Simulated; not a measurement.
Geometry relaxation, with input and output: C18H3N (part 3 of 3)

The same run, continued: C18H3N (slab, 22 atoms in the cell); DFT PBE-D3(BJ), scalar-relativistic, plane waves, PAW, no spin polarisation; cutoff 420 eV, 2×2×1 k-mesh, Gaussian smearing of 0.05 eV. It belongs to a series of runs on one base structure; here: end point B relaxed.

Geometry of the input (Å; fractional positions):
```
7.3980  0.0000  0.0000
-3.6990  6.4069  0.0000
0.0000  0.0000  11.0000
C  0.0000  0.0000  0.0909
C  0.2222  0.1111  0.0909
C  0.0000  0.3333  0.0909
C  0.2222  0.4444  0.0909
C  0.0000  0.6667  0.0909
C  0.2222  0.7778  0.0909
C  0.3333  0.0000  0.0909
C  0.5556  0.1111  0.0909
C  0.3333  0.3333  0.0909
C  0.5556  0.4444  0.0909
C  0.3333  0.6667  0.0909
C  0.5556  0.7778  0.0909
C  0.6667  0.0000  0.0909
C  0.8889  0.1111  0.0909
C  0.6667  0.3333  0.0909
C  0.8889  0.4444  0.0909
C  0.6667  0.6667  0.0909
C  0.8889  0.7778  0.0909
N  0.0370  0.0741  0.2209
H  0.2963  0.4815  0.1800
H  0.1060  -0.0030  0.2736
H  0.1147  0.2201  0.2736
```

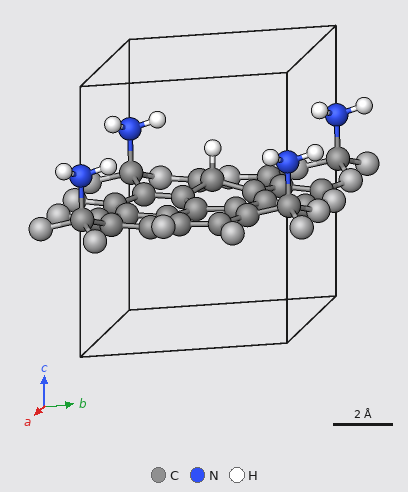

Figure 1. The geometry at step 6 of the log (ball-and-stick view of the cell of the calculation, with the vacuum cut short, seen slightly off an axis; neighbours outside the cell are drawn fainter).

## Trajectory as extended XYZ, continued
```
22
Lattice="7.3980 0.0000 0.0000 -3.6990 6.4069 0.0000 0.0000 0.0000 11.0000" Properties=species:S:1:pos:R:3:forces:R:3 step=2 energy=-4946.04086
C     0.0042    0.0144    1.1151    0.1766   1.8808   2.7890
C     1.2593    0.7342    0.9662    1.4419   1.2007  -2.2603
C    -1.2521    2.1396    0.9609   -0.6610  -1.0763  -0.1609
C    -0.0018    2.8583    1.0181    0.7143   0.3822   1.1394
C    -2.4651    4.2808    0.9850   -0.6102   0.2368  -0.0539
C    -1.2289    4.9986    0.9748    0.5408  -0.0201  -0.1486
C     2.4776    0.0166    0.9719   -0.1021   0.0899  -0.0398
C     3.7022    0.7278    0.9868   -0.0253   0.0147  -0.1378
C     1.2631    2.1454    0.9078    1.1971  -1.4069  -1.4715
C     2.4757    2.8589    0.9568   -0.2396  -0.0608  -0.1586
C     0.0012    4.3054    0.9453   -0.1728   1.8083  -1.1382
C     1.2339    4.9998    0.9718   -0.4881  -0.0151  -0.2045
C     4.9260    0.0164    0.9706    0.2086   0.0612  -0.0232
C     6.1387    0.7350    0.9747   -1.5753   1.2382  -2.1140
C     3.7046    2.1460    0.9858    0.0803  -0.0291  -0.0475
C     4.9294    2.8571    0.9836    0.0522   0.0101  -0.1125
C     2.4706    4.2823    0.9802    0.5939   0.2605  -0.1077
C     3.7018    4.9744    0.9940   -0.0173  -1.3215  -0.2357
N     0.0119    0.3871    2.5991    0.9688  -1.7629   4.9180
H     0.3725    3.0629    2.0515   -0.9852  -0.5967   1.5500
H     0.7952   -0.1010    3.1079   -0.8609   0.2040  -0.4676
H     0.0116    1.3583    3.0221   -0.2377  -1.0984  -1.5101
22
Lattice="7.3980 0.0000 0.0000 -3.6990 6.4069 0.0000 0.0000 0.0000 11.0000" Properties=species:S:1:pos:R:3:forces:R:3 step=3 energy=-4947.77173
C     0.0078    0.0569    1.2696    0.0047   0.4668   0.6419
C     1.2791    0.7573    0.8797   -0.5013   0.3594  -0.3203
C    -1.2587    2.1395    0.9434    0.1703  -0.1701  -0.1504
C     0.0140    2.8703    1.0901    0.7662   0.2955   0.6573
C    -2.4714    4.2933    0.9788   -0.3251  -0.4100  -0.0705
C    -1.2233    5.0139    0.9526    0.3343   0.4744  -0.2012
C     2.4822    0.0287    0.9410    0.1766  -0.3483  -0.3079
C     3.7049    0.7358    0.9598    0.0368  -0.0657  -0.2528
C     1.2881    2.1392    0.8240   -0.6139  -0.5386  -0.3640
C     2.4824    2.8647    0.9232    0.4854   0.6281  -0.3882
C     0.0046    4.3418    0.8997   -0.0751   0.0789  -0.1464
C     1.2339    5.0155    0.9454   -0.2781   0.4803  -0.2533
C     4.9283    0.0291    0.9441   -0.2104  -0.3407  -0.3166
C     6.1245    0.7620    0.9071    0.8224   0.2437   0.1739
C     3.7092    2.1518    0.9672   -0.0842   0.1861  -0.1953
C     4.9293    2.8660    0.9663   -0.1330   0.5529  -0.2166
C     2.4799    4.2937    0.9675    0.3165  -0.4404  -0.1108
C     3.7030    4.9780    1.0083    0.0319   0.2330   0.3807
N     0.0009    0.2840    2.7640   -1.2734   0.0196   0.2294
H     0.2949    3.0093    2.1622   -0.7944  -0.4924   0.7279
H     0.8125   -0.1311    3.1570    1.1074  -0.4825   0.6447
H     0.0057    1.2983    2.9791    0.0365  -0.7317  -0.1572
22
Lattice="7.3980 0.0000 0.0000 -3.6990 6.4069 0.0000 0.0000 0.0000 11.0000" Properties=species:S:1:pos:R:3:forces:R:3 step=4 energy=-4948.33152
C     0.0160    0.0738    1.3606   -0.0534  -0.2493  -0.2861
C     1.2702    0.7815    0.8727   -0.4419   0.0991   0.2776
C    -1.2445    2.1606    0.9347    0.0735  -0.1173   0.0680
C     0.0226    2.8941    1.1815    0.5682   0.2943   0.6160
C    -2.4684    4.3133    0.9501   -0.1005  -0.3280  -0.0544
C    -1.2137    5.0410    0.9070    0.2246   0.3893  -0.0809
C     2.4867    0.0495    0.8618    0.0536  -0.2379  -0.1980
C     3.7123    0.7580    0.8657    0.0410   0.0014  -0.2404
C     1.2800    2.1550    0.8155   -0.5168  -0.0524   0.3186
C     2.4905    2.8919    0.8452    0.2438   0.3560  -0.1647
C     0.0117    4.3672    0.8976    0.0469  -0.3547   0.2347
C     1.2392    5.0425    0.9030   -0.2185   0.3221  -0.1149
C     4.9385    0.0502    0.8776   -0.0843  -0.1785  -0.1014
C     6.1469    0.7875    0.9308    0.6180   0.0155   0.3468
C     3.7162    2.1777    0.8788   -0.0863   0.1389  -0.2516
C     4.9368    2.8938    0.9029   -0.0986   0.2694  -0.1763
C     2.4913    4.3127    0.9353    0.1200  -0.4031  -0.1129
C     3.7102    4.9967    1.0242   -0.0042   0.3921   0.1667
N    -0.0164    0.1649    2.8702    0.1901  -0.5204  -0.2626
H     0.1768    2.9563    2.3080   -0.3847  -0.1999  -0.3451
H     0.8652   -0.2335    3.2357   -0.3163   0.3129  -0.0745
H    -0.0364    1.1638    3.0710    0.1257   0.0506   0.4399
22
Lattice="7.3980 0.0000 0.0000 -3.6990 6.4069 0.0000 0.0000 0.0000 11.0000" Properties=species:S:1:pos:R:3:forces:R:3 step=5 energy=-4948.50573
C     0.0208    0.0679    1.3861    0.0296   0.0707   0.0707
C     1.2654    0.8015    0.9161   -0.0477  -0.0445   0.0315
C    -1.2337    2.1770    0.9477   -0.0866  -0.1082  -0.0029
C     0.0240    2.9177    1.2549    0.2574   0.1657   0.3193
C    -2.4612    4.3279    0.9068   -0.0228  -0.0304  -0.0109
C    -1.2037    5.0639    0.8800    0.0970   0.0970   0.0265
C     2.4908    0.0682    0.8071   -0.1190   0.0056   0.0373
C     3.7190    0.7789    0.7785    0.0217   0.0033  -0.0877
C     1.2725    2.1750    0.8784   -0.0288   0.0113   0.1224
C     2.4944    2.9150    0.7973   -0.0966  -0.0476   0.0152
C     0.0189    4.3828    0.9248    0.0486  -0.1431   0.0596
C     1.2431    5.0638    0.8822   -0.1291   0.0317   0.0149
C     4.9467    0.0683    0.8308    0.0553   0.0224   0.0474
C     6.1633    0.8031    0.9646    0.1458  -0.0292   0.0143
C     3.7214    2.2010    0.7815   -0.0590   0.0206  -0.0683
C     4.9445    2.9143    0.8346    0.0633  -0.0374  -0.0327
C     2.4986    4.3271    0.8955    0.0323  -0.0630  -0.0024
C     3.7173    5.0119    0.9930    0.0006   0.1679   0.0290
N    -0.0140    0.0618    2.9137   -0.1471   0.1416  -0.4032
H     0.0925    2.9488    2.3817   -0.1177  -0.0415  -0.2543
H     0.8726   -0.3200    3.2541    0.0357   0.0503  -0.0023
H    -0.0614    1.0423    3.2205    0.0668  -0.2447   0.0814
22
Lattice="7.3980 0.0000 0.0000 -3.6990 6.4069 0.0000 0.0000 0.0000 11.0000" Properties=species:S:1:pos:R:3:forces:R:3 step=6 energy=-4948.52626
C     0.0238    0.0730    1.3753    0.0030   0.0457   0.1607
C     1.2709    0.8125    0.9307   -0.0494  -0.0556   0.0024
C    -1.2294    2.1849    0.9426   -0.0065  -0.0164  -0.0053
C     0.0268    2.9284    1.2793    0.1011   0.0477   0.0879
C    -2.4558    4.3371    0.8937   -0.0236   0.0050  -0.0083
C    -1.1968    5.0754    0.8873    0.0091   0.0119   0.0017
C     2.4950    0.0794    0.8098   -0.0621   0.0025   0.0073
C     3.7235    0.7898    0.7621    0.0123  -0.0095   0.0106
C     1.2777    2.1856    0.9092   -0.0478   0.0152   0.0300
C     2.4968    2.9243    0.7995   -0.0460  -0.0134   0.0089
C     0.0241    4.3917    0.9452    0.0191  -0.0551   0.0082
C     1.2456    5.0743    0.8915   -0.0246   0.0022  -0.0084
C     4.9512    0.0788    0.8248    0.0281  -0.0084   0.0085
C     6.1694    0.8121    0.9570    0.0891  -0.0236  -0.0097
C     3.7247    2.2117    0.7574   -0.0181   0.0042   0.0176
C     4.9501    2.9230    0.8142    0.0429   0.0063   0.0123
C     2.5026    4.3360    0.8905    0.0212   0.0076   0.0022
C     3.7220    5.0230    0.9707    0.0195   0.0044  -0.0348
N    -0.0279    0.0141    2.8973   -0.0789   0.1003  -0.2372
H     0.0606    2.9497    2.3999   -0.0492  -0.0277  -0.0831
H     0.8570   -0.3771    3.2303    0.0376   0.0013   0.0058
H    -0.0802    0.9704    3.2616    0.0227  -0.0455   0.0207
22
Lattice="7.3980 0.0000 0.0000 -3.6990 6.4069 0.0000 0.0000 0.0000 11.0000" Properties=species:S:1:pos:R:3:forces:R:3 step=7 energy=-4948.52910
C     0.0248    0.0741    1.3725   -0.0138   0.0334   0.0813
C     1.2722    0.8129    0.9344   -0.0096  -0.0197  -0.0021
C    -1.2264    2.1854    0.9368    0.0025   0.0030   0.0078
C     0.0285    2.9292    1.2846    0.0386   0.0083  -0.0029
C    -2.4535    4.3379    0.8905   -0.0031  -0.0002   0.0024
C    -1.1942    5.0762    0.8891   -0.0034  -0.0014   0.0011
C     2.4961    0.0802    0.8134   -0.0034   0.0015   0.0000
C     3.7257    0.7904    0.7655    0.0043  -0.0096   0.0023
C     1.2795    2.1864    0.9184   -0.0341   0.0154   0.0154
C     2.4978    2.9246    0.8052   -0.0026   0.0006   0.0014
C     0.0269    4.3919    0.9502    0.0049  -0.0236   0.0043
C     1.2477    5.0750    0.8925    0.0016   0.0023  -0.0030
C     4.9543    0.0796    0.8230   -0.0060  -0.0073   0.0012
C     6.1736    0.8129    0.9490    0.0216  -0.0116  -0.0064
C     3.7263    2.2124    0.7607   -0.0029   0.0004   0.0087
C     4.9529    2.9236    0.8126    0.0044   0.0096  -0.0001
C     2.5050    4.3368    0.8897    0.0045   0.0057   0.0023
C     3.7245    5.0243    0.9637    0.0051  -0.0036   0.0205
N    -0.0365    0.0159    2.8886   -0.0039  -0.0076  -0.1212
H     0.0456    2.9434    2.4032   -0.0126  -0.0024  -0.0228
H     0.8447   -0.3828    3.2254    0.0006   0.0037   0.0087
H    -0.0837    0.9680    3.2610    0.0082   0.0037   0.0037
22
Lattice="7.3980 0.0000 0.0000 -3.6990 6.4069 0.0000 0.0000 0.0000 11.0000" Properties=species:S:1:pos:R:3:forces:R:3 step=8 energy=-4948.52962
C     0.0248    0.0755    1.3720   -0.0012  -0.0107   0.0198
C     1.2727    0.8129    0.9352    0.0046   0.0051  -0.0052
C    -1.2255    2.1857    0.9343    0.0031  -0.0047  -0.0014
C     0.0293    2.9294    1.2832    0.0001  -0.0058  -0.0076
C    -2.4528    4.3381    0.8927    0.0008  -0.0015  -0.0023
C    -1.1933    5.0761    0.8901    0.0002   0.0023  -0.0003
C     2.4966    0.0802    0.8151    0.0034  -0.0020   0.0005
C     3.7264    0.7903    0.7673   -0.0009   0.0028   0.0003
C     1.2799    2.1867    0.9207   -0.0071  -0.0076   0.0018
C     2.4983    2.9247    0.8088    0.0132   0.0018   0.0005
C     0.0280    4.3916    0.9501   -0.0035   0.0056   0.0007
C     1.2486    5.0751    0.8926    0.0026   0.0038  -0.0005
C     4.9551    0.0796    0.8224   -0.0044  -0.0034  -0.0011
C     6.1747    0.8131    0.9451   -0.0004   0.0018   0.0034
C     3.7269    2.2124    0.7641    0.0005  -0.0004  -0.0032
C     4.9536    2.9239    0.8137   -0.0092   0.0008   0.0022
C     2.5060    4.3371    0.8920    0.0001  -0.0036  -0.0010
C     3.7254    5.0244    0.9665   -0.0012  -0.0030  -0.0127
N    -0.0395    0.0170    2.8830   -0.0001   0.0121  -0.0157
H     0.0405    2.9425    2.4008    0.0001   0.0032   0.0101
H     0.8379   -0.3868    3.2233   -0.0009  -0.0021   0.0052
H    -0.0820    0.9687    3.2571    0.0005   0.0055   0.0077
22
Lattice="7.3980 0.0000 0.0000 -3.6990 6.4069 0.0000 0.0000 0.0000 11.0000" Properties=species:S:1:pos:R:3:forces:R:3 step=9 energy=-4948.52962
C     0.0248    0.0755    1.3720   -0.0014  -0.0108   0.0202
C     1.2727    0.8129    0.9352    0.0049   0.0053  -0.0052
C    -1.2255    2.1857    0.9343    0.0034  -0.0047  -0.0017
C     0.0293    2.9294    1.2832    0.0003  -0.0059  -0.0079
C    -2.4528    4.3381    0.8927    0.0005  -0.0012  -0.0021
C    -1.1933    5.0761    0.8901    0.0001   0.0025  -0.0003
C     2.4966    0.0802    0.8151    0.0036  -0.0019   0.0005
C     3.7264    0.7903    0.7673   -0.0008   0.0022   0.0004
C     1.2799    2.1867    0.9207   -0.0072  -0.0074   0.0020
C     2.4983    2.9247    0.8088    0.0128   0.0020   0.0010
C     0.0280    4.3916    0.9501   -0.0033   0.0054   0.0007
C     1.2486    5.0751    0.8926    0.0029   0.0041  -0.0006
C     4.9551    0.0796    0.8224   -0.0043  -0.0034  -0.0013
C     6.1747    0.8131    0.9451   -0.0008   0.0016   0.0029
C     3.7269    2.2124    0.7641    0.0005  -0.0007  -0.0029
C     4.9536    2.9239    0.8137   -0.0090   0.0009   0.0023
C     2.5060    4.3371    0.8920    0.0003  -0.0031  -0.0008
C     3.7254    5.0244    0.9665   -0.0014  -0.0035  -0.0127
N    -0.0395    0.0170    2.8830    0.0001   0.0128  -0.0167
H     0.0405    2.9425    2.4008    0.0000   0.0032   0.0102
H     0.8379   -0.3868    3.2233   -0.0018  -0.0022   0.0050
H    -0.0820    0.9687    3.2571    0.0006   0.0047   0.0072
```

## Key numbers

```json
{"quantity": "outcome", "value": "converged"}
{"quantity": "electrons treated", "value": "80"}
{"quantity": "free energy", "value": "−4948.5296 eV"}
{"quantity": "Fermi energy", "value": "−0.308 eV"}
{"quantity": "final volume", "value": "521.38 Å³"}
{"quantity": "largest force (length of the vector) at the end", "value": "0.023 eV/Å"}
{"quantity": "wall time", "value": "89 s"}
{"quantity": "peak memory", "value": "0.6 GiB"}
```

The k-point mesh may be coarse for a cell of this size, so the results may not be converged.
